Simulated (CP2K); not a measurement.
**B3LYP/cc-pVDZ run of CH6N2 (methylhydrazine)**

Aim: the vertical singlet–triplet gap of CH6N2 (methylhydrazine) at B3LYP/cc-pVDZ, from 2 runs. 

The calculation is run with CP2K 2026.2.

1 further run of the same task is left out (set aside as unsound or not needed).

## (1) The system as given

CH6N2: 9 atoms, total charge 0, spin state singlet. As SMILES, `CNN`. The coordinates come from a PBE0-D4/def2-TZVP relaxation. This is one conformer, not always the lowest.

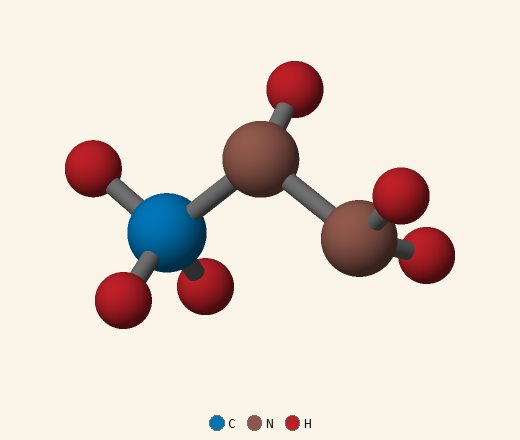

Viewed from a chosen angle; carbon blue, nitrogen brown, hydrogen red.

## (2) The energy at B3LYP/cc-pVDZ

Contents of mol.inp:

```
&GLOBAL
  PROJECT_NAME mol
  RUN_TYPE ENERGY
  PRINT_LEVEL MEDIUM
&END
&FORCE_EVAL
  METHOD Quickstep
  &DFT
    BASIS_SET_FILE_NAME ./cc_pvdz.basis
    POTENTIAL_FILE_NAME POTENTIAL
    ! Quickstep
    &QS
      METHOD GAPW
      EPS_DEFAULT 1.0E-10
    &END
    ! real-space grids
    &MGRID
      CUTOFF 280
      REL_CUTOFF 50
      NGRIDS 4
    &END
    &POISSON
      PERIODIC NONE
      POISSON_SOLVER MULTIPOLE
    &END
    &SCF
      SCF_GUESS ATOMIC
      EPS_SCF 1.0E-07
      MAX_SCF 150
      ADDED_MOS 10
      &DIAGONALIZATION
        ALGORITHM STANDARD
      &END
      &MIXING
        METHOD DIRECT_P_MIXING
        ALPHA 0.4
      &END
    &END
    ! exchange and correlation
    &XC
      &XC_FUNCTIONAL
        &HYB_GGA_XC_B3LYP
        &END
      &END
      ! exact exchange
      &HF
        FRACTION 0.2
        &SCREENING
          EPS_SCHWARZ 1.0E-10
        &END
        &MEMORY
          MAX_MEMORY 1050
        &END
      &END
    &END
    &PRINT
      &MOMENTS
        PERIODIC F
        REFERENCE COM
        MAX_MOMENT 1
      &END
      &MO ON
        ENERGIES T
        OCCUPATION_NUMBERS T
        NDIGITS 6
        &EACH
          QS_SCF 0
        &END
        ADD_LAST NUMERIC
      &END
      &LOWDIN ON
      &END
      &HIRSHFELD OFF
      &END
      &MO_MOLDEN ON
        NDIGITS 8
      &END
    &END
  &END
  ! structure
  &SUBSYS
    &CELL
      ABC 9.6 10.3 9.6
      PERIODIC NONE
    &END
    &COORD
      UNIT bohr
      C     -1.1948738     1.4603803    -0.7878268
      N      1.1659610     0.3295682    -0.0132281
      N      0.7311350    -1.6593685     1.7105801
      H     -2.5310992     0.1203756    -1.6572898
      H     -0.7997321     2.9600670    -2.1514532
      H     -2.1144146     2.2922378     0.8592585
      H      2.1287765    -0.2774118    -1.5577012
      H      0.3116158    -3.3166583     0.8307236
      H      2.3026313    -1.9091903     2.7669370
    &END
    &TOPOLOGY
      &CENTER_COORDINATES
      &END
    &END
    &KIND C
      BASIS_SET cc-pVDZ
      POTENTIAL ALL
      LEBEDEV_GRID 194
      RADIAL_GRID 100
    &END
    &KIND N
      BASIS_SET cc-pVDZ
      POTENTIAL ALL
      LEBEDEV_GRID 194
      RADIAL_GRID 100
    &END
    &KIND H
      BASIS_SET cc-pVDZ
      POTENTIAL ALL
      LEBEDEV_GRID 194
      RADIAL_GRID 100
    &END
  &END
&END
```

Launch:

```sh
OMP_NUM_THREADS=1 cp2k.psmp mol.inp > mol.out
```

Output:

```text
CP2K| version string:                                       CP2K version 2026.2
[...]
 GLOBAL| Method name                                                        CP2K
[...]
 GLOBAL| Run type                                                         ENERGY
[...]
 DFT| Spin restricted Kohn-Sham (RKS) calculation                            RKS
 DFT| Multiplicity                                                             1
[...]
 DFT| Charge                                                                   0
[...]
 FUNCTIONAL| HYB_GGA_XC_B3LYP:
[...]
 QS| Method:                                                                GAPW
[...]
 QS| Density cutoff [a.u.]:                                                140.0
[...]
 QS| Relative density cutoff [a.u.]:                                        25.0
[...]
                             - Atoms:                                          9
[...]
                             - Spherical basis functions:                     72
[...]
 Number of electrons:                                                         26
[...]
     1 P_Mix/Diag. 0.40E+00    3.9     0.86137198      -151.7329201503 -1.52E+02
[...]
    15 DIIS/Diag.  0.46E-07    1.3     0.00000002      -151.1768949241  2.84E-14
  *** SCF run converged in    15 steps ***
[...]
  Overlap energy of the core charge distribution:               0.00000288745284
  Self energy of the core charge distribution:               -133.17474385863676
  Core Hamiltonian energy:                                    -18.78668075864563
  Hartree energy:                                              47.84685617808668
  Exchange-correlation energy:                                 -7.62204339762316
  Hartree-Fock Exchange energy:                                -4.11227118680671
[...]
                     Mulliken Population Analysis
 #  Atom  Element  Kind  Atomic population                           Net charge
       1     C        1          5.912452                              0.087548
       2     N        2          7.196633                             -0.196633
       3     N        2          7.120982                             -0.120982
       4     H        3          1.015663                             -0.015663
       5     H        3          0.994480                              0.005520
       6     H        3          0.975852                              0.024148
       7     H        3          0.931663                              0.068337
       8     H        3          0.934145                              0.065855
       9     H        3          0.918131                              0.081869
 # Total charge                             26.000000                  0.000000
[...]
  Dipole moment [Debye]
    X=  0.6432597E+00 Y= -0.1239926E+01 Z= -0.1177991E+01  Total=      1.8272552
 ENERGY| Total FORCE_EVAL ( QS ) energy [hartree]           -151.176894924075640
[...]
```

It took 24 s on 1 thread of Arm Neoverse V1, shared host; peak memory 0.57 GiB.

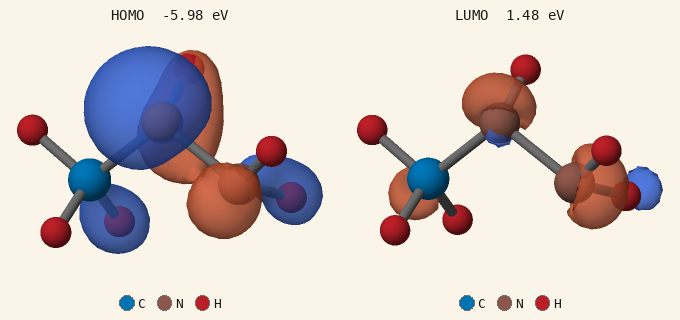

Frontier orbitals of this run, surfaces at ±0.2 Å^-3/2.

## (3) The triplet at the same level

Contents of job.inp:

```
&FORCE_EVAL
  METHOD Quickstep
  &DFT
    BASIS_SET_FILE_NAME ./cc_pvdz.basis
    POTENTIAL_FILE_NAME POTENTIAL
    MULTIPLICITY 3
    UKS T
    &QS
      METHOD GAPW
      EPS_DEFAULT 1.0E-10
    &END QS
    &MGRID
      CUTOFF 280
      REL_CUTOFF 50
      NGRIDS 4
    &END MGRID
    &POISSON
      PERIODIC NONE
      POISSON_SOLVER MULTIPOLE
    &END POISSON
    ! self-consistent field
    &SCF
      SCF_GUESS ATOMIC
      EPS_SCF 1.0E-06
      MAX_SCF 40
      &OT
        MINIMIZER DIIS
        PRECONDITIONER FULL_ALL
      &END OT
      &OUTER_SCF
        EPS_SCF 1.0E-06
        MAX_SCF 8
      &END OUTER_SCF
    &END SCF
    ! functional
    &XC
      &XC_FUNCTIONAL
        &HYB_GGA_XC_B3LYP
        &END HYB_GGA_XC_B3LYP
      &END XC_FUNCTIONAL
      ! exact exchange
      &HF
        FRACTION 0.2
        &SCREENING
          EPS_SCHWARZ 1.0E-10
        &END SCREENING
        &MEMORY
          MAX_MEMORY 1050
        &END MEMORY
      &END HF
    &END XC
    &PRINT
      &MOMENTS
        PERIODIC F
        REFERENCE COM
        MAX_MOMENT 1
      &END MOMENTS
      &MO_CUBES
        NLUMO 5
        NHOMO -1
        WRITE_CUBE F
      &END MO_CUBES
      &LOWDIN ON
      &END LOWDIN
      &HIRSHFELD OFF
      &END HIRSHFELD
    &END PRINT
  &END DFT
  &SUBSYS
    ! box in angstrom
    &CELL
      ABC 9.6 10.3 9.6
      PERIODIC NONE
    &END CELL
    &COORD
      C     -0.632300     0.772800    -0.416900
      N      0.617000     0.174400    -0.007000
      N      0.386900    -0.878100     0.905200
      H     -1.339400     0.063700    -0.877000
      H     -0.423200     1.566400    -1.138500
      H     -1.118900     1.213000     0.454700
      H      1.126500    -0.146800    -0.824300
      H      0.164900    -1.755100     0.439600
      H      1.218500    -1.010300     1.464200
    &END COORD
    &TOPOLOGY
      &CENTER_COORDINATES
      &END CENTER_COORDINATES
    &END TOPOLOGY
    &KIND C
      BASIS_SET cc-pVDZ
      POTENTIAL ALL
      LEBEDEV_GRID 194
      RADIAL_GRID 100
    &END KIND
    &KIND N
      BASIS_SET cc-pVDZ
      POTENTIAL ALL
      LEBEDEV_GRID 194
      RADIAL_GRID 100
    &END KIND
    &KIND H
      BASIS_SET cc-pVDZ
      POTENTIAL ALL
      LEBEDEV_GRID 194
      RADIAL_GRID 100
    &END KIND
  &END SUBSYS
&END FORCE_EVAL

&GLOBAL
  PROJECT job
  RUN_TYPE ENERGY
  PRINT_LEVEL MEDIUM
&END GLOBAL
```

Launch:

```sh
OMP_NUM_THREADS=1 cp2k.psmp -i job.inp > job.out 2>&1
```

Output (excerpt; [...] marks lines left out):

```text
CP2K| version string:                                       CP2K version 2026.2
[...]
 GLOBAL| Method name                                                        CP2K
[...]
 GLOBAL| Run type                                                         ENERGY
[...]
 DFT| Spin unrestricted (spin-polarized) Kohn-Sham calculation               UKS
 DFT| Multiplicity                                                             3
[...]
 DFT| Charge                                                                   0
[...]
 FUNCTIONAL| HYB_GGA_XC_B3LYP:
[...]
 QS| Method:                                                                GAPW
[...]
 QS| Density cutoff [a.u.]:                                                140.0
[...]
 QS| Relative density cutoff [a.u.]:                                        25.0
[...]
                             - Atoms:                                          9
[...]
                             - Spherical basis functions:                     72
[...]
 Number of electrons:                                                         14
[...]
     1 OT DIIS     0.15E+00    4.8     0.13828363      -143.4507945323 -1.43E+02
[...]
    15 OT DIIS     0.15E+00    2.4     0.00000073      -150.9511181638 -4.14E-08
  *** SCF run converged in    15 steps ***
[...]
  Overlap energy of the core charge distribution:               0.00000288745356
  Self energy of the core charge distribution:               -133.17474385863676
  Core Hamiltonian energy:                                    -18.89042815582096
  Hartree energy:                                              48.01316524594777
  Exchange-correlation energy:                                 -7.50827632469233
  Hartree-Fock Exchange energy:                                -4.07636136227698
[...]
                     Mulliken Population Analysis
 #  Atom  Element  Kind  Atomic population (alpha,beta) Net charge  Spin moment
       1     C        1         2.922512     2.965501     0.111987    -0.042989
       2     N        2         3.743677     3.104294     0.152029     0.639383
       3     N        2         3.542665     3.405892     0.051443     0.136772
       4     H        3         0.561978     0.420767     0.017255     0.141212
[...]
  Dipole moment [Debye]
    X= -0.9564569E+00 Y=  0.1187959E+01 Z=  0.8293076E+00  Total=      1.7360319
[...]
 HOMO - LUMO gap [eV] :    2.376031
 ENERGY| Total FORCE_EVAL ( QS ) energy [hartree]           -150.951118163776499
[...]
```

Run time: 4 min. Hardware: 1 thread of Arm Neoverse V1, shared host; peak memory 0.69 GiB.

## (4) Summary of results

At B3LYP/cc-pVDZ:

| quantity | value |
| --- | --- |
| singlet: total energy | -151.17689 Eh |
| singlet: dipole moment | 1.83 D |
| singlet: HOMO energy | -5.98 eV |
| singlet: LUMO energy | 1.48 eV |
| singlet: HOMO–LUMO gap | 7.46 eV |
| triplet: total energy | -150.95112 Eh |
| triplet: dipole moment | 1.74 D |
| triplet: HOMO energy (highest over α and β) | -0.62 eV |
| triplet: ⟨S²⟩ | 2.004 |
| vertical energy of the triplet above the singlet | 6.144 eV |

**Reading.** At this shape the triplet lies 6.14 eV (593 kJ/mol) above the singlet.
